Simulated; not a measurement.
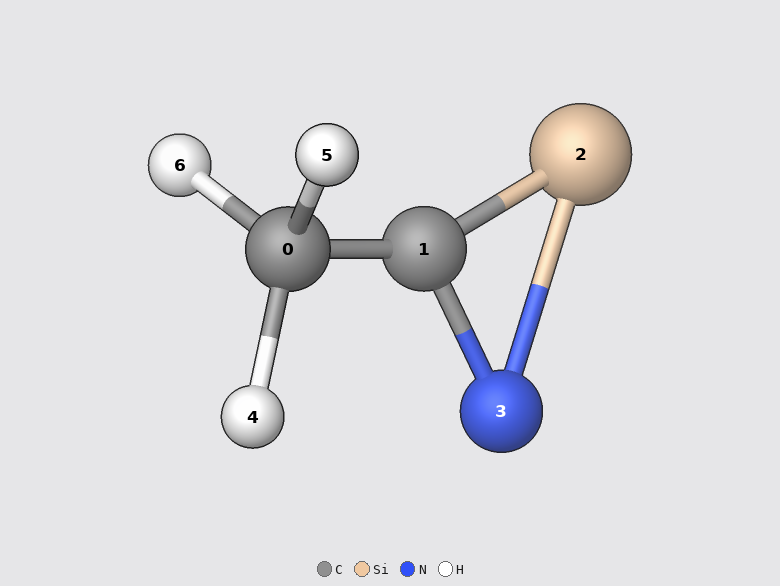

Starting geometry of the run. Atoms are numbered from 0, in the order of the input.

The calculation was set up as follows.

```yaml
crystal:
  periodic: [false, false, false]
  atoms:
    - {symbol: C, position_ang: [-0.159347, 0.553226, -0.114885]}
    - {symbol: C, position_ang: [0.057192, -0.451640, 0.023090]}
    - {symbol: Si, position_ang: [-0.114093, -1.772257, -0.237017]}
    - {symbol: N, position_ang: [0.909559, -0.741168, 0.827948]}
    - {symbol: H, position_ang: [0.535503, 1.105296, 0.596408]}
    - {symbol: H, position_ang: [0.042190, 0.701566, -1.226781]}
    - {symbol: H, position_ang: [-1.271005, 0.604978, 0.131237]}
basis:
  gaussian: {orbitals: def2-SVP}
hamiltonian: {xc: pbe, dispersion: d4}
relax: {f_tol: 0.03, max_steps: 250}
```

It was started with:

```sh
dft run in.yaml --threads 2 --pin off --events-out ev --progress --plain --max-ram 4352MiB
```

Output (its end):

```
858 factors; their error is unknown
mean field -11474.86702641 eV, -421.6935852763 hartree, gradient 2.8e-5 eV, S^2 0.000000; 1 other end points of the search recorded, 0 dependent functions left out
the calculation of the forces begins
reference -11474.86705693 eV, -421.6935863979 hartree; 18, 18 occupied and 57, 57 virtual orbitals, 858 factors
Total energy: -11475.01090882 eV, -421.6988728572 hartree
Atom 0 at    -0.214438     0.797601    -0.150662 Å, force     0.004820    -0.004292     0.004209 eV/Å
Atom 1 at     0.112539    -0.637698     0.063510 Å, force     0.007240     0.027657     0.009057 eV/Å
Atom 2 at     0.065430    -2.462238    -0.111886 Å, force    -0.012918    -0.017302    -0.013724 eV/Å
Atom 3 at     0.979178    -1.191282     0.862403 Å, force     0.004065     0.003779     0.004204 eV/Å
Atom 4 at     0.405649     1.453054     0.495911 Å, force    -0.009732     0.005008    -0.009042 eV/Å
Atom 5 at    -0.058247     1.065575    -1.216235 Å, force     0.000425    -0.007584     0.005563 eV/Å
Atom 6 at    -1.290112     0.974990     0.056960 Å, force     0.006100    -0.007267    -0.000268 eV/Å
Dipole moment:    -0.265687     0.226652    -0.240886 e Å
```

Cost: the calculation behind this (7 atoms in its input) took 11 s on 2 threads of Arm Neoverse V1. The host was shared, and the program was a development build.
